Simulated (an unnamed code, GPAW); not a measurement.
## propane-1,3-diamine between two Pd chains: relaxation, then transmission at several levels

How well does propane-1,3-diamine between two Pd chains conduct once its atoms have relaxed, and how much do cheaper levels lose?

Method: unnamed-code plane waves; relaxation of the junction with the lead ends held, in the first sound run; inputs show where later runs differ, in GPAW 26.7.0 and the unnamed code.

### 1. Starting point

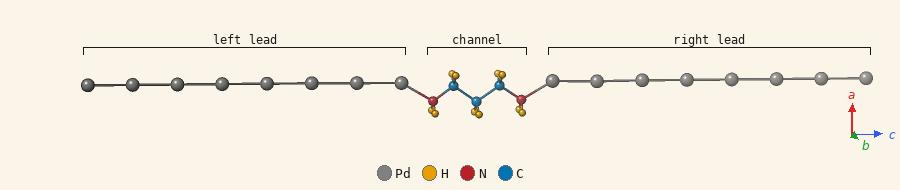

The cell as given, from the side, with the c axis across the page (palladium grey, hydrogen orange, nitrogen red, carbon blue).

The cell holds 31 atoms: 16 Pd, 10 H, 2 N and 3 C. Cell: a = 9.980 Å, b = 9.000 Å, c = 45.945 Å, α = 90.0°, β = 90.0°, γ = 90.0°. Regions: left lead, 8 atoms (8 Pd); channel, 15 atoms (10 H, 2 N and 3 C); right lead, 8 atoms (8 Pd). Vacuum lies along a and b. The structure is stacked along c, and the current runs across the ab planes.

### 2. Relaxing the atoms

Transmission follows bond lengths closely, so the atoms between the held lead ends are relaxed first, from a slightly shaken start that lets symmetry break.

Contents of input.yaml:

```yaml
crystal:
  lattice:
    - [9.9799215325, 0.0, 0.0]
    - [0.0, 9.0, 0.0]
    - [0.0, 0.0, 45.9452029616]
  atoms:
    - { symbol: Pd, position: [0.5, 0.5, 0.0272063223] }
    - { symbol: Pd, position: [0.5, 0.5, 0.0816189669] }
    - { symbol: Pd, position: [0.5, 0.5, 0.1360316115] }
    - { symbol: Pd, position: [0.5, 0.5, 0.1904442561] }
    - { symbol: Pd, position: [0.5, 0.5, 0.2448569007] }
    - { symbol: Pd, position: [0.5, 0.5, 0.2992695453] }
    - { symbol: Pd, position: [0.4988117102, 0.5008797163, 0.3540786154] }
    - { symbol: Pd, position: [0.497077653, 0.5025588808, 0.4082613752] }
    - { symbol: H, position: [0.3368323744, 0.4104431318, 0.447046898] }
    - { symbol: H, position: [0.3316593979, 0.5963838564, 0.4470733225] }
    - { symbol: "N", position: [0.3941559043, 0.5022000374, 0.4466044506] }
    - { symbol: H, position: [0.5377643405, 0.4039547962, 0.4719501249] }
    - { symbol: H, position: [0.5422602774, 0.5960205462, 0.4720528913] }
    - { symbol: C, position: [0.4781817641, 0.5003218851, 0.4715924691] }
    - { symbol: H, position: [0.3248464441, 0.3974006612, 0.4991702311] }
    - { symbol: H, position: [0.3246109081, 0.6009657729, 0.5004119134] }
    - { symbol: C, position: [0.3891779563, 0.4976311136, 0.4994597374] }
    - { symbol: C, position: [0.4783952372, 0.5031215508, 0.5274012612] }
    - { symbol: H, position: [0.5450944673, 0.5990796765, 0.5286497449] }
    - { symbol: H, position: [0.5369799081, 0.3948671031, 0.5275380729] }
    - { symbol: "N", position: [0.3978728455, 0.4986311264, 0.5539639771] }
    - { symbol: H, position: [0.3309507295, 0.5862658439, 0.553243883] }
    - { symbol: H, position: [0.3370075481, 0.4118565646, 0.5532461195] }
    - { symbol: Pd, position: [0.5005444513, 0.4978414305, 0.5919182636] }
    - { symbol: Pd, position: [0.4966503853, 0.4998448188, 0.6458373983] }
    - { symbol: Pd, position: [0.5, 0.5, 0.7007304547] }
    - { symbol: Pd, position: [0.5, 0.5, 0.7551430993] }
    - { symbol: Pd, position: [0.5, 0.5, 0.8095557439] }
    - { symbol: Pd, position: [0.5, 0.5, 0.8639683885] }
    - { symbol: Pd, position: [0.5, 0.5, 0.9183810331] }
    - { symbol: Pd, position: [0.5, 0.5, 0.9727936777] }
kpoints:
  mp_grid: { grid: [1, 1, 2] }
hamiltonian:
  xc: pbe
scf:
  occupations: { method: fermi_dirac, width: 0.1 }
relax:
  f_tol: 0.03
  max_steps: 80
  constraints: [{ sites: [0, 1, 2, 3, 4, 5, 25, 26, 27, 28, 29, 30] }]
```

On the command line:

```
dft run input.yaml --threads 4 --pin off --max-ram 8192MiB --backend cpu --events-out ev --progress --plain --runs-dir out
```

Numbers of over 12 decimals in the logs are rounded to 6 here.

What it wrote:

```text
Engine: dft, aarch64-unknown-linux-gnu
Pseudopotentials: kind: paw
Pseudopotential: Pd, paw, valence charge 18, recommended cutoff 420 eV (normal), Pd.paw
Pseudopotential: H, paw, valence charge 1, recommended cutoff 420 eV (normal), H.paw
Pseudopotential: N, paw, valence charge 5, recommended cutoff 420 eV (normal), N.paw
Pseudopotential: C, paw, valence charge 4, recommended cutoff 420 eV (normal), C.paw
Functional definition: PBE
  parameter kappa = 0.804
  parameter beta = 0.066725
  exchange = pbe_x(kappa = kappa, mu = beta*pi^2/3)
  correlation = pbe_c(beta = beta)
Crystal: 31 atoms, lattice volume = 4126.766 Å³
Basis set: ecut = 420 eV, 80679 PW (Γ), exchange–correlation on 144×128×640 points (8 copies of the dense FFT grid, shifted against one another)
Bands: 192, of which v1, the nominal top of the filled ones, is band 160 counted from 1 (159 counted from 0)
Symmetry: 1 space group operations
Space group: P1 (ITA 1), of the structure as read, at distance tolerance 1.6e-4 Å
k-points: 2
Non-local potential: Pd, projectors of the file, l = 0: 2, l = 1: 2, l = 2: 2, l = 3: 1
Non-local potential: H, projectors of the file, l = 0: 2, l = 1: 1
Non-local potential: N, projectors of the file, l = 0: 2, l = 1: 2, l = 2: 1
Non-local potential: C, projectors of the file, l = 0: 2, l = 1: 2, l = 2: 1
PAW form: soft (Blöchl's): semilocal exchange-correlation on the pseudo side does not see the compensation charge
PAW one-centre angular grid: Pd, 590 points (default); XC on 64 Gauss nodes
PAW one-centre angular grid: H, 110 points (default); XC on 64 Gauss nodes
PAW one-centre angular grid: N, 110 points (default); XC on 64 Gauss nodes
PAW one-centre angular grid: C, 110 points (default); XC on 64 Gauss nodes
Initial density: superposition of atomic densities (neutral atoms: chi_scale 0, normalization atom), corrected by the library's trained network
Initial wavefunctions: pseudopotential atomic-orbital guess
Functional: x = pbe(κ = 0.804, μ = 0.219515), c = pbe(β = 0.066725)
SCF iter   1: F=—  HF=-113208.870416 eV  |F-HF|=—  |Δ(HF+E_count)|=         —  Δρ=8.73e-3  dr2=3.25e1  ethr=1.77e-3  ⟨swp⟩=12.0  Hψ=2113  notcnv=0  defer=12
preconditioner: auto → LDOS  [metal: Δε(μ)=0.080 eV  Ē_g=4.804 eV  σ=0.100 eV  W_gap=0.20  n_scr=398 (ndim 8)  ℏωp=7.9 eV  f_vac=0.790  D(μ)=50.40/eV (n_scr^D=220)  β→1.0]
SCF iter   2: F=—  HF=-113208.046751 eV  |F-HF|=—  |Δ(HF+E_count)|=   8.24e-1  Δρ=4.38e-3  dr2=6.33e-1  ethr=1.77e-3  ⟨swp⟩=3.5  Hψ=479  notcnv=0  defer=26
SCF iter   3: F=—  HF=-113208.171091 eV  |F-HF|=—  |Δ(HF+E_count)|=   1.24e-1  Δρ=2.31e-3  dr2=2.24e-1  ethr=1.98e-4  ⟨swp⟩=3.0  Hψ=973  notcnv=0  defer=26
SCF iter   4: F=—  HF=-113208.146412 eV  |F-HF|=—  |Δ(HF+E_count)|=   2.47e-2  Δρ=6.88e-4  dr2=4.59e-2  ethr=7.01e-5  ⟨swp⟩=2.0  Hψ=540  notcnv=0  defer=26
SCF iter   5: F=—  HF=-113208.148622 eV  |F-HF|=—  |Δ(HF+E_count)|=   2.21e-3  Δρ=3.77e-4  dr2=9.54e-3  ethr=1.43e-5  ⟨swp⟩=2.0  Hψ=366  notcnv=0  defer=26
SCF iter   6: F=—  HF=-113208.149484 eV  |F-HF|=—  |Δ(HF+E_count)|=   8.62e-4  Δρ=1.74e-4  dr2=2.77e-3  ethr=2.98e-6  ⟨swp⟩=2.0  Hψ=412  notcnv=0  defer=26
SCF iter   7: F=—  HF=-113208.150045 eV  |F-HF|=—  |Δ(HF+E_count)|=   5.62e-4  Δρ=1.05e-4  dr2=8.70e-4  ethr=8.67e-7  ⟨swp⟩=1.0  Hψ=358  notcnv=0  defer=26
SCF iter   8: F=—  HF=-113208.150152 eV  |F-HF|=—  |Δ(HF+E_count)|=   1.06e-4  Δρ=5.01e-5  dr2=1.80e-4  ethr=2.72e-7  ⟨swp⟩=2.0  Hψ=528  notcnv=0  defer=26
SCF iter   9: F=—  HF=-113208.150205 eV  |F-HF|=—  |Δ(HF+E_count)|=   5.29e-5  Δρ=2.13e-5  dr2=3.04e-5  ethr=5.62e-8  ⟨swp⟩=3.0  Hψ=543  notcnv=0  defer=26
SCF iter  10: F=-113208.150236 eV  HF=-113208.150235 eV  |F-HF|=8.21e-7  |Δ(HF+E_count)|=   3.09e-5  Δρ=1.08e-5  dr2=8.67e-6  ethr=7.03e-9  ⟨swp⟩=4.0  Hψ=1166  notcnv=0
SCF 1 converged in 10 iterations: F = -113208.150236 eV  dr2 = 8.67e-6
  greatest PAW one-centre occupation: 1.000 electrons in one spin orbital (limit 2), on the Pd atom at site 7 (counted from 0), in its partial waves of l = 0
relax step   1: F+E_penalty+E_count = -113208.15023626 eV  Δ(F+E_penalty+E_count) = +0.000e0 eV  max|allowed force component| = 2.182e0 eV/Å  Δτ_max = 0.0000 Å  (10 SCF iters, dr2 threshold 2.25e-5 eV, accepted)
Initial density: handed on by an earlier stage of this run
Initial wavefunctions: those handed on with the density
iter 1 solved again at ethr=7.24e-4 eV; its pass at ethr=3.10e-3 eV (dr2=2.32e0 eV) is discarded
SCF iter   1: F=—  HF=-113208.747956 eV  |F-HF|=—  |Δ(HF+E_count)|=         —  Δρ=6.24e-3  dr2=2.29e0  ethr=7.24e-4  ⟨swp⟩=1.0  Hψ=1431  notcnv=0  defer=24
preconditioner: auto → LDOS  [metal: Δε(μ)=0.070 eV  Ē_g=4.863 eV  σ=0.100 eV  W_gap=0.17  n_scr=398 (ndim 8)  ℏωp=7.9 eV  f_vac=0.791  D(μ)=49.57/eV (n_scr^D=220)  β→1.0]
SCF iter   2: F=—  HF=-113208.683283 eV  |F-HF|=—  |Δ(HF+E_count)|=   6.47e-2  Δρ=2.27e-3  dr2=2.43e-1  ethr=7.14e-4  ⟨swp⟩=3.0  Hψ=590  notcnv=0  defer=24
SCF iter   3: F=—  HF=-113208.661756 eV  |F-HF|=—  |Δ(HF+E_count)|=   2.15e-2  Δρ=1.25e-3  dr2=1.03e-1  ethr=7.61e-5  ⟨swp⟩=3.0  Hψ=672  notcnv=0  defer=24
SCF iter   4: F=—  HF=-113208.649479 eV  |F-HF|=—  |Δ(HF+E_count)|=   1.23e-2  Δρ=4.69e-4  dr2=1.41e-2  ethr=3.22e-5  ⟨swp⟩=3.0  Hψ=730  notcnv=0  defer=25
SCF iter   5: F=—  HF=-113208.649673 eV  |F-HF|=—  |Δ(HF+E_count)|=   1.94e-4  Δρ=2.40e-4  dr2=5.73e-3  ethr=4.41e-6  ⟨swp⟩=2.0  Hψ=520  notcnv=0  defer=25
SCF iter   6: F=—  HF=-113208.650071 eV  |F-HF|=—  |Δ(HF+E_count)|=   3.97e-4  Δρ=1.40e-4  dr2=1.58e-3  ethr=1.79e-6  ⟨swp⟩=1.0  Hψ=356  notcnv=0  defer=25
SCF iter   7: F=—  HF=-113208.650096 eV  |F-HF|=—  |Δ(HF+E_count)|=   2.55e-5  Δρ=4.72e-5  dr2=1.77e-4  ethr=4.95e-7  ⟨swp⟩=2.0  Hψ=358  notcnv=0  defer=25
SCF iter   8: F=—  HF=-113208.650233 eV  |F-HF|=—  |Δ(HF+E_count)|=   1.37e-4  Δρ=2.64e-5  dr2=4.80e-5  ethr=5.53e-8  ⟨swp⟩=2.0  Hψ=549  notcnv=0  defer=25
SCF iter   9: F=-113208.650273 eV  HF=-113208.650277 eV  |F-HF|=3.82e-6  |Δ(HF+E_count)|=   4.39e-5  Δρ=1.37e-5  dr2=1.31e-5  ethr=1.50e-8  ⟨swp⟩=4.0  Hψ=919  notcnv=0
SCF 2 converged in 9 iterations: F = -113208.650273 eV  dr2 = 1.31e-5
relax step   2: F+E_penalty+E_count = -113208.65027329 eV  Δ(F+E_penalty+E_count) = -5.000e-1 eV  max|allowed force component| = 1.199e0 eV/Å  Δτ_max = 0.1355 Å  (9 SCF iters, dr2 threshold 1.00e-4 eV, accepted)
iter 1 solved again at ethr=2.41e-4 eV; its pass at ethr=3.10e-3 eV (dr2=7.70e-1 eV) is discarded
SCF iter   1: F=—  HF=-113208.935572 eV  |F-HF|=—  |Δ(HF+E_count)|=         —  Δρ=4.71e-3  dr2=6.39e-1  ethr=2.41e-4  ⟨swp⟩=2.0  Hψ=1540  notcnv=0  defer=10
[...]
relax step   4: F+E_penalty+E_count = -113208.85722598 eV  Δ(F+E_penalty+E_count) = -5.302e-2 eV  max|allowed force component| = 1.712e-1 eV/Å  Δτ_max = 0.2000 Å  (10 SCF iters, dr2 threshold 2.22e-6 eV, accepted)
[...]
relax step   5: F+E_penalty+E_count = -113208.90731862 eV  Δ(F+E_penalty+E_count) = -5.009e-2 eV  max|allowed force component| = 7.233e-2 eV/Å  Δτ_max = 0.1949 Å  (10 SCF iters, dr2 threshold 1.83e-6 eV, accepted)
[...]
relax step   6: F+E_penalty+E_count = -113208.94180610 eV  Δ(F+E_penalty+E_count) = -3.449e-2 eV  max|allowed force component| = 7.482e-2 eV/Å  Δτ_max = 0.1990 Å  (11 SCF iters, dr2 threshold 9.34e-7 eV, accepted)
[...]
relax step   7: F+E_penalty+E_count = -113208.95001443 eV  Δ(F+E_penalty+E_count) = -8.208e-3 eV  max|allowed force component| = 3.314e-1 eV/Å  Δτ_max = 0.2000 Å  (12 SCF iters, dr2 threshold 9.99e-7 eV, accepted)
[...]
relax step   8: F+E_penalty+E_count = -113208.96199650 eV  Δ(F+E_penalty+E_count) = -1.198e-2 eV  max|allowed force component| = 2.063e-2 eV/Å  Δτ_max = 0.0289 Å  (6 SCF iters, dr2 threshold 1.00e-4 eV, accepted)
iter 1 solved again at ethr=2.44e-8 eV; its pass at ethr=3.10e-3 eV (dr2=7.80e-5 eV) is discarded
SCF iter   1: F=—  HF=-113208.961837 eV  |F-HF|=—  |Δ(HF+E_count)|=         —  Δρ=3.01e-5  dr2=7.80e-5  ethr=2.44e-8  ⟨swp⟩=1.0  Hψ=1026  notcnv=0  defer=15
preconditioner: auto → LDOS  [metal: Δε(μ)=0.099 eV  Ē_g=4.814 eV  σ=0.100 eV  W_gap=0.23  n_scr=398 (ndim 8)  ℏωp=7.9 eV  f_vac=0.790  D(μ)=52.12/eV (n_scr^D=242)  β→1.0]
SCF iter   2: F=—  HF=-113208.962059 eV  |F-HF|=—  |Δ(HF+E_count)|=   2.22e-4  Δρ=1.99e-5  dr2=3.74e-5  ethr=2.44e-8  ⟨swp⟩=1.0  Hψ=358  notcnv=0  defer=15
SCF iter   3: F=—  HF=-113208.962066 eV  |F-HF|=—  |Δ(HF+E_count)|=   7.69e-6  Δρ=1.88e-5  dr2=1.87e-5  ethr=1.17e-8  ⟨swp⟩=3.0  Hψ=539  notcnv=0  defer=15
SCF iter   4: F=—  HF=-113208.962065 eV  |F-HF|=—  |Δ(HF+E_count)|=   1.83e-6  Δρ=3.18e-6  dr2=1.08e-6  ethr=5.85e-9  ⟨swp⟩=2.0  Hψ=559  notcnv=0  defer=15
SCF iter   5: F=—  HF=-113208.962065 eV  |F-HF|=—  |Δ(HF+E_count)|=   1.91e-7  Δρ=1.98e-6  dr2=2.98e-7  ethr=3.37e-10  ⟨swp⟩=2.0  Hψ=521  notcnv=0  defer=15
SCF iter   6: F=—  HF=-113208.962065 eV  |F-HF|=—  |Δ(HF+E_count)|=   5.92e-8  Δρ=1.28e-6  dr2=1.34e-7  ethr=3.13e-11  ⟨swp⟩=4.0  Hψ=1200  notcnv=0
SCF iter   7: F=-113208.962065 eV  HF=-113208.962065 eV  |F-HF|=1.62e-8  |Δ(HF+E_count)|=   9.23e-9  Δρ=5.97e-7  dr2=3.15e-8  ethr=3.13e-11  ⟨swp⟩=4.0  Hψ=938  notcnv=0
smearing: bands 159 to 160 share 1.916 electrons (they would hold 2.000 with every lower band full and every higher one empty; bands counted from 0; each is filled to between 0.4547 and 0.4986 of a full level; at each k-point the levels lie within 1.8e-2 eV, against a smearing width of 0.1000 eV). The entropy term TS of this state is 1.6595 eV
SCF 9 converged in 7 iterations: F = -113208.962065 eV  dr2 = 3.15e-8
relax step   9: F+E_penalty+E_count = -113208.96206475 eV  Δ(F+E_penalty+E_count) = -6.825e-5 eV  max|allowed force component| = 2.087e-2 eV/Å  Δτ_max = 0.0000 Å  (7 SCF iters, accepted)
SCF converged after 7 iterations
Free energy (F): -113208.962065 eV
Harris-Foulkes:  -113208.962065 eV  (|F-HF|=1.62e-8)
Internal energy: -113207.302569 eV  (E = F + TS)
E sigma→0 (E₀):  -113208.132317 eV
Entropy (-TS):   -1.659496 eV (-53.532 meV/atom)
Fermi energy:    -3.232740 eV
--- Per-component energies (eV) ---
  E_band       = -8895.326797
  E_kinetic    = 8909.307527
  E_local      = -109784.253318  (includes V_loc(G=0)·N_el)
  E_nonlocal   = 3705.735057
  E_hartree    = 48712.949135
  E_xc         = -3003.770640
  E_vxc        = -3761.800248  (∫ρ·V_xc dr)
  E_paw        = -60595.986036  (= ΣΔE_a)
  E_vpaw       = -5390.204253  (= ΣTr[D̂ρ^β])
  E_aug_tail   = -0.010078  (compensation charges beyond the density's cutoff)
  E_ewald      = -1151.274216
  E_smearing   = -1.659496  (= −TS)
  E_closure    = -0.000000  (closes the sum)
  Σ components = -113208.962065   (vs F -113208.962065, Δ=0.00e0)
--- Forces (eV/Å), atoms counted from 1 ---
  atom   1  Pd     0.00218743    -0.00000637    -0.00635850
  atom   2  Pd    -0.00127470    -0.00000174    -0.00395366
  atom   3  Pd    -0.00214277    -0.00000066     0.03564539
  atom   4  Pd    -0.01382348     0.00000895    -0.06082937
  atom   5  Pd    -0.05271546     0.00005969     0.08765032
  atom   6  Pd     0.07838795    -0.00006833    -0.03405626
  atom   7  Pd     0.00276645     0.00008184     0.00475787
  atom   8  Pd    -0.00401006    -0.00050357    -0.01091855
  atom   9  H     -0.00773620    -0.00748334    -0.00637439
  atom  10  H     -0.00719794     0.00684664    -0.00662304
  atom  11  N      0.00469147     0.00018844     0.01980424
  atom  12  H      0.00066750    -0.00781531    -0.00755751
  atom  13  H      0.00090863     0.00721891    -0.00795286
  atom  14  C     -0.00937932    -0.00005718     0.01987274
  atom  15  H      0.00336098     0.00198167    -0.00014398
  atom  16  H      0.00349248    -0.00158877    -0.00002517
  atom  17  C      0.01215882    -0.00026428     0.00062906
  atom  18  C     -0.00872561     0.00087144    -0.02087086
  atom  19  H      0.00044044     0.00739132     0.00713565
  atom  20  H      0.00015599    -0.00650167     0.00745462
  atom  21  N      0.00439821     0.00029984    -0.01825497
  atom  22  H     -0.00789493     0.00784865     0.00612346
  atom  23  H     -0.00776325    -0.00749178     0.00661558
  atom  24  Pd    -0.00558686     0.00055143     0.00914780
  atom  25  Pd     0.00385129    -0.00070088    -0.00370432
  atom  26  Pd     0.07896154    -0.00131844     0.03528883
  atom  27  Pd    -0.05275797     0.00034225    -0.08777276
  atom  28  Pd    -0.01408870     0.00007226     0.06042130
  atom  29  Pd    -0.00219588     0.00003294    -0.03546038
  atom  30  Pd    -0.00129321     0.00001941     0.00391885
  atom  31  Pd     0.00216938    -0.00001236     0.00638861
  max |Σ_I F_I| component: 1.22e-5 eV/Å
--- Relaxed structure (9 steps of the walk, 9 accepted, 0 SCFs on fresh bases) ---
  F+E_penalty+E_count = -113208.96206475 eV   max|allowed force component| = 2.087e-2 eV/Å
  atoms:
    - { symbol: Pd, position: [0.5, 0.5, 0.027206] }
    - { symbol: Pd, position: [0.5, 0.5, 0.081619] }
    - { symbol: Pd, position: [0.5, 0.5, 0.136032] }
    - { symbol: Pd, position: [0.5, 0.5, 0.190444] }
    - { symbol: Pd, position: [0.5, 0.5, 0.244857] }
    - { symbol: Pd, position: [0.5, 0.5, 0.299270] }
    - { symbol: Pd, position: [0.393262, 0.500129, 0.348106] }
    - { symbol: Pd, position: [0.481965, 0.500071, 0.399671] }
    - { symbol: H, position: [0.342264, 0.410093, 0.444382] }
    - { symbol: H, position: [0.343628, 0.591836, 0.444464] }
    - { symbol: N, position: [0.404572, 0.500392, 0.444609] }
    - { symbol: H, position: [0.550823, 0.400817, 0.471048] }
    - { symbol: H, position: [0.552197, 0.596720, 0.471150] }
    - { symbol: C, position: [0.485991, 0.499323, 0.471814] }
    - { symbol: H, position: [0.335204, 0.402034, 0.500022] }
    - { symbol: H, position: [0.336647, 0.598531, 0.500123] }
    - { symbol: C, position: [0.402051, 0.499685, 0.500063] }
    - { symbol: C, position: [0.486146, 0.498556, 0.528290] }
    - { symbol: H, position: [0.552539, 0.595786, 0.529017] }
    - { symbol: H, position: [0.550798, 0.399881, 0.528962] }
    - { symbol: N, position: [0.404859, 0.499258, 0.555513] }
    - { symbol: H, position: [0.343974, 0.590743, 0.555727] }
    - { symbol: H, position: [0.342498, 0.409003, 0.555701] }
    - { symbol: Pd, position: [0.482367, 0.498574, 0.600434] }
    - { symbol: Pd, position: [0.392956, 0.501177, 0.651933] }
    - { symbol: Pd, position: [0.5, 0.5, 0.700730] }
    - { symbol: Pd, position: [0.5, 0.5, 0.755143] }
    - { symbol: Pd, position: [0.5, 0.5, 0.809556] }
    - { symbol: Pd, position: [0.5, 0.5, 0.863968] }
    - { symbol: Pd, position: [0.5, 0.5, 0.918381] }
    - { symbol: Pd, position: [0.5, 0.5, 0.972794] }
```

Run time: 7.9 min. Hardware: 4 threads of Arm Neoverse N1, shared host; peak memory 6.6 GiB.

(Continued in part 2 of 4.)

[Logs are printed without paths, hosts, clocks, repeated set-up lines and the standing remarks that a program may print on its own settings, such as how far it seeks lower states.]

[Hosts, paths, dates, database ids (printed as entryN), source tags and the programs' standing remarks are cut or masked in the printed files.]
